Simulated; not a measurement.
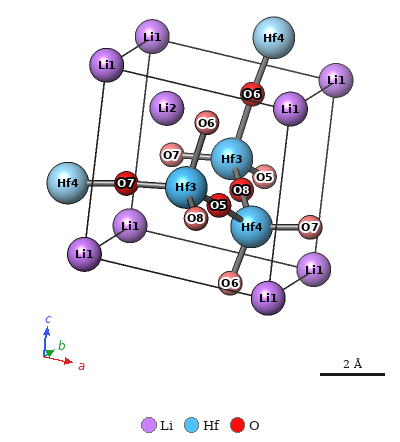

**Figure 1.** The structure as given in the input (ball-and-stick view of the cell of the calculation, set on other vectors, seen slightly off an axis; neighbours outside the cell are drawn fainter; atoms are numbered from 1 in the order of the input).

**Geometry relaxation of LiHfO$_{2}$ (part 1 of 3)**

- system: LiHfO$_{2}$ (P1, 8 atoms in the cell)
- method: DFT PBE, scalar-relativistic, plane waves, PAW

The structure was made by a generator, so it may or may not be a known phase. The run did not end well. Figures and captions count atoms from 1; the log counts them from 0 in places.

### Log
```
Engine: dft, x86_64-unknown-linux-gnu
Pseudopotentials: kind: paw
Pseudopotential: Li, paw, valence charge 3, recommended cutoff 420 eV (normal), Li.paw
Pseudopotential: Hf, paw, valence charge 26, recommended cutoff 420 eV (normal), Hf.paw
Pseudopotential: O, paw, valence charge 6, recommended cutoff 420 eV (normal), O.paw
Functional definition: PBE
  parameter kappa = 0.804
  parameter beta = 0.06672455060314922
  exchange = pbe_x(kappa = kappa, mu = beta*pi^2/3)
  correlation = pbe_c(beta = beta)
Crystal: 8 atoms, lattice volume = 189.778 Å³
Basis set: ecut = 420 eV, 3709 PW (Γ), exchange–correlation on 90×90×90 points (8 copies of the dense FFT grid, shifted against one another)
Bands: 50, of which v1, the nominal top of the filled ones, is band 41 counted from 1 (40 counted from 0)
Symmetry: 1 space group operations
Space group: P1 (ITA 1), of the structure as read, at distance tolerance 5.7e-5 Å
k-points: 36 of 64 (time reversal used)
Non-local potential: Li, projectors of the file, l = 0: 3, l = 1: 2, l = 2: 1
Non-local potential: Hf, projectors of the file, l = 0: 3, l = 1: 2, l = 2: 2, l = 3: 3
Non-local potential: O, projectors of the file, l = 0: 2, l = 1: 2, l = 2: 1
PAW form: soft (Blöchl's): semilocal exchange-correlation on the pseudo side does not see the compensation charge
PAW one-centre angular grid: Li, 110 points (default); XC on 64 Gauss nodes
PAW one-centre angular grid: Hf, 590 points (default); XC on 64 Gauss nodes
PAW one-centre angular grid: O, 110 points (default); XC on 64 Gauss nodes
Initial density: superposition of atomic densities (neutral atoms: chi_scale 0, normalization atom), corrected by the library's trained network
Initial wavefunctions: pseudopotential atomic-orbital guess
Functional: x = pbe(κ = 0.804, μ = 0.2195149727645171), c = pbe(β = 0.06672455060314922)
SCF iter   1: F=—  HF=-34128.749749 eV  |F-HF|=—  |Δ(HF+E_count)|=         —  Δρ=3.65e-3  dr2=1.74e-2  ethr=1.77e-3  ⟨swp⟩=6.0  Hψ=6265  notcnv=0
preconditioner: auto → LDOS  [metal: Δε(μ)=0.077 eV  Ē_g=12.659 eV  σ=0.200 eV  W_gap=0.21  n_scr=52 (ndim 8)  ℏωp=21.2 eV  f_vac=0.214  D(μ)=1.53/eV (n_scr^D=8)  β→1.0]
SCF iter   2: F=—  HF=-34128.756388 eV  |F-HF|=—  |Δ(HF+E_count)|=   6.64e-3  Δρ=1.98e-3  dr2=7.88e-3  ethr=2.12e-5  ⟨swp⟩=2.2  Hψ=3564  notcnv=0
SCF iter   3: F=—  HF=-34128.755272 eV  |F-HF|=—  |Δ(HF+E_count)|=   1.12e-3  Δρ=1.04e-3  dr2=2.47e-3  ethr=9.61e-6  ⟨swp⟩=2.0  Hψ=3076  notcnv=0
SCF iter   4: F=—  HF=-34128.754884 eV  |F-HF|=—  |Δ(HF+E_count)|=   3.88e-4  Δρ=2.50e-4  dr2=1.89e-4  ethr=3.01e-6  ⟨swp⟩=2.1  Hψ=2813  notcnv=0
SCF iter   5: F=—  HF=-34128.754898 eV  |F-HF|=—  |Δ(HF+E_count)|=   1.35e-5  Δρ=1.61e-4  dr2=5.83e-5  ethr=2.31e-7  ⟨swp⟩=2.0  Hψ=3221  notcnv=0
SCF iter   6: F=—  HF=-34128.755002 eV  |F-HF|=—  |Δ(HF+E_count)|=   1.05e-4  Δρ=3.66e-5  dr2=3.99e-6  ethr=7.11e-8  ⟨swp⟩=2.0  Hψ=3108  notcnv=0
SCF iter   7: F=—  HF=-34128.755003 eV  |F-HF|=—  |Δ(HF+E_count)|=   9.31e-7  Δρ=2.18e-5  dr2=1.11e-6  ethr=4.87e-9  ⟨swp⟩=2.0  Hψ=3092  notcnv=0
SCF iter   8: F=-34128.755003 eV  HF=-34128.755003 eV  |F-HF|=3.50e-8  |Δ(HF+E_count)|=   1.31e-7  Δρ=4.39e-6  dr2=3.22e-8  ethr=1.22e-10  ⟨swp⟩=8.5  Hψ=8983  notcnv=0
SCF 1 converged in 8 iterations: F = -34128.755003 eV  dr2 = 3.22e-8
  greatest PAW one-centre occupation: 1.000 electrons in one spin orbital (limit 2), on the Li atom at site 0 (counted from 0), in its partial waves of l = 0
relax step   1: F+E_penalty+E_count = -34128.75500298 eV  Δ(F+E_penalty+E_count) = +0.000e0 eV  max|allowed force component| = 2.995e0 eV/Å  Δτ_max = 0.0000 Å  P = -0.749 GPa  Ω = 189.778 Å³  (8 SCF iters, dr2 threshold 1.00e-7 eV, accepted)
Crystal: 8 atoms, lattice volume = 183.338 Å³
Basis set: ecut = 420 eV, 3607 PW (Γ), exchange–correlation on 90×90×90 points (8 copies of the dense FFT grid, shifted against one another)
Initial density: handed on by an earlier stage of this run
Initial wavefunctions: those handed on with the density
iter 1 solved again at ethr=5.72e-4 eV; its pass at ethr=3.10e-3 eV (dr2=4.69e-1 eV) is discarded
SCF iter   1: F=—  HF=-34129.455167 eV  |F-HF|=—  |Δ(HF+E_count)|=         —  Δρ=1.79e-2  dr2=4.80e-1  ethr=5.72e-4  ⟨swp⟩=1.0  Hψ=8787  notcnv=0
preconditioner: auto → LDOS  [metal: Δε(μ)=0.042 eV  Ē_g=12.842 eV  σ=0.200 eV  W_gap=0.12  n_scr=50 (ndim 8)  ℏωp=21.6 eV  f_vac=0.164  D(μ)=1.47/eV (n_scr^D=2)  β→1.0]
SCF iter   2: F=—  HF=-34129.550595 eV  |F-HF|=—  |Δ(HF+E_count)|=   9.54e-2  Δρ=1.97e-2  dr2=8.19e-1  ethr=5.72e-4  ⟨swp⟩=4.4  Hψ=4367  notcnv=0  defer=9
SCF iter   3: F=—  HF=-34129.334608 eV  |F-HF|=—  |Δ(HF+E_count)|=   2.16e-1  Δρ=1.88e-3  dr2=5.96e-3  ethr=5.72e-4  ⟨swp⟩=3.1  Hψ=3686  notcnv=0  defer=74
SCF iter   4: F=—  HF=-34129.334165 eV  |F-HF|=—  |Δ(HF+E_count)|=   4.43e-4  Δρ=8.45e-4  dr2=1.46e-3  ethr=7.27e-6  ⟨swp⟩=2.0  Hψ=3252  notcnv=0  defer=74
SCF iter   5: F=—  HF=-34129.333752 eV  |F-HF|=—  |Δ(HF+E_count)|=   4.13e-4  Δρ=2.05e-4  dr2=1.47e-4  ethr=1.79e-6  ⟨swp⟩=2.0  Hψ=3161  notcnv=0  defer=74
SCF iter   6: F=—  HF=-34129.333847 eV  |F-HF|=—  |Δ(HF+E_count)|=   9.55e-5  Δρ=9.94e-5  dr2=4.14e-5  ethr=1.79e-7  ⟨swp⟩=2.3  Hψ=3178  notcnv=0  defer=74
SCF iter   7: F=—  HF=-34129.333843 eV  |F-HF|=—  |Δ(HF+E_count)|=   4.36e-6  Δρ=3.69e-5  dr2=4.69e-6  ethr=5.05e-8  ⟨swp⟩=2.0  Hψ=2700  notcnv=0  defer=74
SCF iter   8: F=-34129.333843 eV  HF=-34129.333843 eV  |F-HF|=2.07e-7  |Δ(HF+E_count)|=   5.06e-7  Δρ=1.48e-5  dr2=4.81e-7  ethr=9.76e-10  ⟨swp⟩=13.0  Hψ=9981  notcnv=0
SCF 2 converged in 8 iterations: F = -34129.333843 eV  dr2 = 4.81e-7
  greatest PAW one-centre occupation: 1.000 electrons in one spin orbital (limit 2), on the Li atom at site 1 (counted from 0), in its partial waves of l = 0
relax step   2: F+E_penalty+E_count = -34129.33384308 eV  Δ(F+E_penalty+E_count) = -5.788e-1 eV  max|allowed force component| = 6.172e-1 eV/Å  Δτ_max = 0.1191 Å  P = +0.780 GPa  Ω = 183.338 Å³  energy of the carried Pulay correction = +1.083e-2 eV  (8 SCF iters, dr2 threshold 8.00e-7 eV, accepted)
Crystal: 8 atoms, lattice volume = 185.341 Å³
Basis set: ecut = 420 eV, 3641 PW (Γ), exchange–correlation on 90×90×90 points (8 copies of the dense FFT grid, shifted against one another)
iter 1 solved again at ethr=3.29e-5 eV; its pass at ethr=3.10e-3 eV (dr2=2.70e-2 eV) is discarded
SCF iter   1: F=—  HF=-34129.363502 eV  |F-HF|=—  |Δ(HF+E_count)|=         —  Δρ=3.80e-3  dr2=2.60e-2  ethr=3.29e-5  ⟨swp⟩=1.9  Hψ=8141  notcnv=0
preconditioner: auto → LDOS  [metal: Δε(μ)=0.058 eV  Ē_g=12.720 eV  σ=0.200 eV  W_gap=0.16  n_scr=50 (ndim 8)  ℏωp=21.5 eV  f_vac=0.161  D(μ)=1.48/eV (n_scr^D=6)  β→1.0]
SCF iter   2: F=—  HF=-34129.367703 eV  |F-HF|=—  |Δ(HF+E_count)|=   4.20e-3  Δρ=3.91e-3  dr2=3.91e-2  ethr=3.17e-5  ⟨swp⟩=2.2  Hψ=3599  notcnv=0
SCF iter   3: F=—  HF=-34129.356018 eV  |F-HF|=—  |Δ(HF+E_count)|=   1.17e-2  Δρ=4.17e-4  dr2=3.14e-4  ethr=3.17e-5  ⟨swp⟩=2.0  Hψ=3172  notcnv=0
SCF iter   4: F=—  HF=-34129.356143 eV  |F-HF|=—  |Δ(HF+E_count)|=   1.25e-4  Δρ=2.22e-4  dr2=1.32e-4  ethr=3.83e-7  ⟨swp⟩=2.0  Hψ=3319  notcnv=0
SCF iter   5: F=—  HF=-34129.356103 eV  |F-HF|=—  |Δ(HF+E_count)|=   3.96e-5  Δρ=5.34e-5  dr2=8.68e-6  ethr=1.62e-7  ⟨swp⟩=2.0  Hψ=3268  notcnv=0
SCF iter   6: F=—  HF=-34129.356103 eV  |F-HF|=—  |Δ(HF+E_count)|=   2.01e-7  Δρ=3.28e-5  dr2=3.04e-6  ethr=1.06e-8  ⟨swp⟩=2.0  Hψ=2851  notcnv=0
SCF iter   7: F=-34129.356103 eV  HF=-34129.356103 eV  |F-HF|=4.10e-8  |Δ(HF+E_count)|=   4.88e-7  Δρ=1.04e-5  dr2=2.62e-7  ethr=9.76e-10  ⟨swp⟩=5.8  Hψ=9203  notcnv=0
SCF 3 converged in 7 iterations: F = -34129.356103 eV  dr2 = 2.62e-7
relax step   3: F+E_penalty+E_count = -34129.35610264 eV  Δ(F+E_penalty+E_count) = -2.226e-2 eV  max|allowed force component| = 1.853e-1 eV/Å  Δτ_max = 0.0279 Å  P = -0.170 GPa  Ω = 185.341 Å³  energy of the carried Pulay correction = +7.425e-3 eV  (7 SCF iters, dr2 threshold 8.00e-7 eV, accepted)
Crystal: 8 atoms, lattice volume = 185.013 Å³
Basis set: ecut = 420 eV, 3639 PW (Γ), exchange–correlation on 90×90×90 points (8 copies of the dense FFT grid, shifted against one another)
iter 1 solved again at ethr=1.15e-5 eV; its pass at ethr=3.10e-3 eV (dr2=9.41e-3 eV) is discarded
SCF iter   1: F=—  HF=-34129.363810 eV  |F-HF|=—  |Δ(HF+E_count)|=         —  Δρ=2.44e-3  dr2=9.28e-3  ethr=1.15e-5  ⟨swp⟩=2.0  Hψ=7270  notcnv=0
preconditioner: auto → LDOS  [metal: Δε(μ)=0.050 eV  Ē_g=12.763 eV  σ=0.200 eV  W_gap=0.14  n_scr=50 (ndim 8)  ℏωp=21.5 eV  f_vac=0.149  D(μ)=1.48/eV (n_scr^D=6)  β→1.0]
SCF iter   2: F=—  HF=-34129.365278 eV  |F-HF|=—  |Δ(HF+E_count)|=   1.47e-3  Δρ=2.17e-3  dr2=1.17e-2  ethr=1.13e-5  ⟨swp⟩=2.0  Hψ=3550  notcnv=0
SCF iter   3: F=—  HF=-34129.361092 eV  |F-HF|=—  |Δ(HF+E_count)|=   4.19e-3  Δρ=2.58e-4  dr2=1.03e-4  ethr=1.13e-5  ⟨swp⟩=2.0  Hψ=3133  notcnv=0
SCF iter   4: F=—  HF=-34129.361247 eV  |F-HF|=—  |Δ(HF+E_count)|=   1.55e-4  Δρ=1.24e-4  dr2=5.91e-5  ethr=1.25e-7  ⟨swp⟩=2.0  Hψ=3289  notcnv=0
SCF iter   5: F=—  HF=-34129.361227 eV  |F-HF|=—  |Δ(HF+E_count)|=   1.96e-5  Δρ=2.10e-5  dr2=1.08e-6  ethr=7.21e-8  ⟨swp⟩=2.1  Hψ=3113  notcnv=0
SCF iter   6: F=-34129.361227 eV  HF=-34129.361228 eV  |F-HF|=5.18e-7  |Δ(HF+E_count)|=   5.38e-7  Δρ=1.47e-5  dr2=4.45e-7  ethr=9.76e-10  ⟨swp⟩=8.3  Hψ=9698  notcnv=0
SCF 4 converged in 6 iterations: F = -34129.361227 eV  dr2 = 4.45e-7
relax step   4: F+E_penalty+E_count = -34129.36122717 eV  Δ(F+E_penalty+E_count) = -5.125e-3 eV  max|allowed force component| = 8.845e-2 eV/Å  Δτ_max = 0.0251 Å  P = +0.007 GPa  Ω = 185.013 Å³  energy of the carried Pulay correction = +7.981e-3 eV  (6 SCF iters, dr2 threshold 8.00e-7 eV, accepted)
Crystal: 8 atoms, lattice volume = 185.062 Å³
Basis set: ecut = 420 eV, 3627 PW (Γ), exchange–correlation on 90×90×90 points (8 copies of the dense FFT grid, shifted against one another)
iter 1 solved again at ethr=7.07e-6 eV; its pass at ethr=3.10e-3 eV (dr2=5.79e-3 eV) is discarded
SCF iter   1: F=—  HF=-34129.364354 eV  |F-HF|=—  |Δ(HF+E_count)|=         —  Δρ=2.10e-3  dr2=5.67e-3  ethr=7.07e-6  ⟨swp⟩=2.0  Hψ=7260  notcnv=0
preconditioner: auto → LDOS  [metal: Δε(μ)=0.037 eV  Ē_g=12.758 eV  σ=0.200 eV  W_gap=0.10  n_scr=50 (ndim 8)  ℏωp=21.5 eV  f_vac=0.150  D(μ)=1.49/eV (n_scr^D=6)  β→1.0]
SCF iter   2: F=—  HF=-34129.365230 eV  |F-HF|=—  |Δ(HF+E_count)|=   8.76e-4  Δρ=1.66e-3  dr2=6.29e-3  ethr=6.92e-6  ⟨swp⟩=2.0  Hψ=3520  notcnv=0
SCF iter   3: F=—  HF=-34129.362957 eV  |F-HF|=—  |Δ(HF+E_count)|=   2.27e-3  Δρ=1.93e-4  dr2=2.65e-5  ethr=6.92e-6  ⟨swp⟩=2.0  Hψ=3135  notcnv=0
SCF iter   4: F=—  HF=-34129.363135 eV  |F-HF|=—  |Δ(HF+E_count)|=   1.78e-4  Δρ=7.43e-5  dr2=9.75e-6  ethr=3.23e-8  ⟨swp⟩=2.0  Hψ=3299  notcnv=0
SCF iter   5: F=—  HF=-34129.363133 eV  |F-HF|=—  |Δ(HF+E_count)|=   1.80e-6  Δρ=1.60e-5  dr2=5.28e-7  ethr=1.19e-8  ⟨swp⟩=2.0  Hψ=2898  notcnv=0
SCF iter   6: F=-34129.363133 eV  HF=-34129.363133 eV  |F-HF|=3.69e-8  |Δ(HF+E_count)|=   3.15e-7  Δρ=5.88e-6  dr2=6.87e-8  ethr=5.96e-10  ⟨swp⟩=7.6  Hψ=8252  notcnv=0
SCF 5 converged in 6 iterations: F = -34129.363133 eV  dr2 = 6.87e-8
relax step   5: F+E_penalty+E_count = -34129.36313312 eV  Δ(F+E_penalty+E_count) = -1.906e-3 eV  max|allowed force component| = 3.351e-2 eV/Å  Δτ_max = 0.0273 Å  P = +0.001 GPa  Ω = 185.062 Å³  energy of the carried Pulay correction = +7.898e-3 eV  (6 SCF iters, dr2 threshold 4.89e-7 eV, accepted)
Crystal: 8 atoms, lattice volume = 185.080 Å³
Basis set: ecut = 420 eV, 3631 PW (Γ), exchange–correlation on 90×90×90 points (8 copies of the dense FFT grid, shifted against one another)
iter 1 solved again at ethr=2.39e-6 eV; its pass at ethr=3.10e-3 eV (dr2=1.96e-3 eV) is discarded
SCF iter   1: F=—  HF=-34129.363971 eV  |F-HF|=—  |Δ(HF+E_count)|=         —  Δρ=1.18e-3  dr2=1.91e-3  ethr=2.39e-6  ⟨swp⟩=3.0  Hψ=8411  notcnv=0
preconditioner: auto → LDOS  [metal: Δε(μ)=0.030 eV  Ē_g=12.755 eV  σ=0.200 eV  W_gap=0.08  n_scr=50 (ndim 8)  ℏωp=21.5 eV  f_vac=0.153  D(μ)=1.49/eV (n_scr^D=6)  β→1.0]
SCF iter   2: F=—  HF=-34129.364407 eV  |F-HF|=—  |Δ(HF+E_count)|=   4.36e-4  Δρ=7.48e-4  dr2=1.29e-3  ethr=2.32e-6  ⟨swp⟩=2.0  Hψ=3240  notcnv=0
SCF iter   3: F=—  HF=-34129.363976 eV  |F-HF|=—  |Δ(HF+E_count)|=   4.31e-4  Δρ=1.65e-4  dr2=4.95e-5  ethr=1.58e-6  ⟨swp⟩=2.0  Hψ=3136  notcnv=0
SCF iter   4: F=—  HF=-34129.364128 eV  |F-HF|=—  |Δ(HF+E_count)|=   1.52e-4  Δρ=5.47e-5  dr2=5.35e-6  ethr=6.03e-8  ⟨swp⟩=2.0  Hψ=3138  notcnv=0
SCF iter   5: F=—  HF=-34129.364128 eV  |F-HF|=—  |Δ(HF+E_count)|=   6.20e-8  Δρ=1.89e-5  dr2=9.28e-7  ethr=6.53e-9  ⟨swp⟩=2.0  Hψ=2921  notcnv=0
SCF iter   6: F=—  HF=-34129.364128 eV  |F-HF|=—  |Δ(HF+E_count)|=   1.70e-7  Δρ=7.01e-6  dr2=1.08e-7  ethr=1.13e-9  ⟨swp⟩=2.0  Hψ=2276  notcnv=0
SCF iter   7: F=-34129.364128 eV  HF=-34129.364128 eV  |F-HF|=1.91e-8  |Δ(HF+E_count)|=   2.32e-8  Δρ=2.66e-6  dr2=1.70e-8  ethr=8.56e-11  ⟨swp⟩=7.2  Hψ=8600  notcnv=0
SCF 6 converged in 7 iterations: F = -34129.364128 eV  dr2 = 1.70e-8
relax step   6: F+E_penalty+E_count = -34129.36412798 eV  Δ(F+E_penalty+E_count) = -9.949e-4 eV  max|allowed force component| = 2.436e-2 eV/Å  Δτ_max = 0.0351 Å  P = -0.003 GPa  Ω = 185.080 Å³  energy of the carried Pulay correction = +7.867e-3 eV  (7 SCF iters, dr2 threshold 7.02e-8 eV, accepted)
Crystal: 8 atoms, lattice volume = 185.073 Å³
Basis set: ecut = 420 eV, 3629 PW (Γ), exchange–correlation on 90×90×90 points (8 copies of the dense FFT grid, shifted against one another)
iter 1 solved again at ethr=2.55e-6 eV; its pass at ethr=3.10e-3 eV (dr2=2.09e-3 eV) is discarded
SCF iter   1: F=—  HF=-34129.365001 eV  |F-HF|=—  |Δ(HF+E_count)|=         —  Δρ=1.22e-3  dr2=2.04e-3  ethr=2.55e-6  ⟨swp⟩=2.4  Hψ=8061  notcnv=0
preconditioner: auto → LDOS  [metal: Δε(μ)=0.035 eV  Ē_g=12.758 eV  σ=0.200 eV  W_gap=0.10  n_scr=50 (ndim 8)  ℏωp=21.5 eV  f_vac=0.156  D(μ)=1.50/eV (n_scr^D=6)  β→1.0]
SCF iter   2: F=—  HF=-34129.365363 eV  |F-HF|=—  |Δ(HF+E_count)|=   3.62e-4  Δρ=9.15e-4  dr2=1.95e-3  ethr=2.49e-6  ⟨swp⟩=2.0  Hψ=3284  notcnv=0
SCF iter   3: F=—  HF=-34129.364673 eV  |F-HF|=—  |Δ(HF+E_count)|=   6.90e-4  Δρ=1.33e-4  dr2=2.33e-5  ethr=2.37e-6  ⟨swp⟩=2.0  Hψ=3135  notcnv=0
SCF iter   4: F=—  HF=-34129.364733 eV  |F-HF|=—  |Δ(HF+E_count)|=   6.09e-5  Δρ=4.98e-5  dr2=5.87e-6  ethr=2.84e-8  ⟨swp⟩=2.0  Hψ=3142  notcnv=0
SCF iter   5: F=—  HF=-34129.364844 eV  |F-HF|=—  |Δ(HF+E_count)|=   1.10e-4  Δρ=1.12e-5  dr2=4.15e-7  ethr=7.16e-9  ⟨swp⟩=2.0  Hψ=2813  notcnv=0
SCF iter   6: F=—  HF=-34129.364844 eV  |F-HF|=—  |Δ(HF+E_count)|=   2.32e-7  Δρ=6.78e-6  dr2=1.01e-7  ethr=5.07e-10  ⟨swp⟩=2.0  Hψ=2884  notcnv=0
SCF iter   7: F=—  HF=-34129.364844 eV  |F-HF|=—  |Δ(HF+E_count)|=   1.39e-8  Δρ=2.14e-6  dr2=8.79e-9  ethr=1.23e-10  ⟨swp⟩=2.0  Hψ=2889  notcnv=0
SCF iter   8: F=-34129.364844 eV  HF=-34129.364844 eV  |F-HF|=1.53e-10  |Δ(HF+E_count)|=   3.38e-9  Δρ=7.50e-7  dr2=1.24e-9  ethr=2.44e-12  ⟨swp⟩=5.4  Hψ=7840  notcnv=0
SCF 7 converged in 8 iterations: F = -34129.364844 eV  dr2 = 1.24e-9
```

Timing: the PBE cell relaxation behind this (8 atoms in its input) was stopped at its time limit after 8.6 min of wall time on one thread of Intel Xeon Platinum 8259CL (Skylake/Cascade Lake), with a peak memory of 0.63 GiB. Command: `dft run input.yaml --threads 1 --pin off --max-ram 2560MiB --backend cpu --events-out ev --progress --plain --runs-dir out`. The host was shared, and the program was a development build.
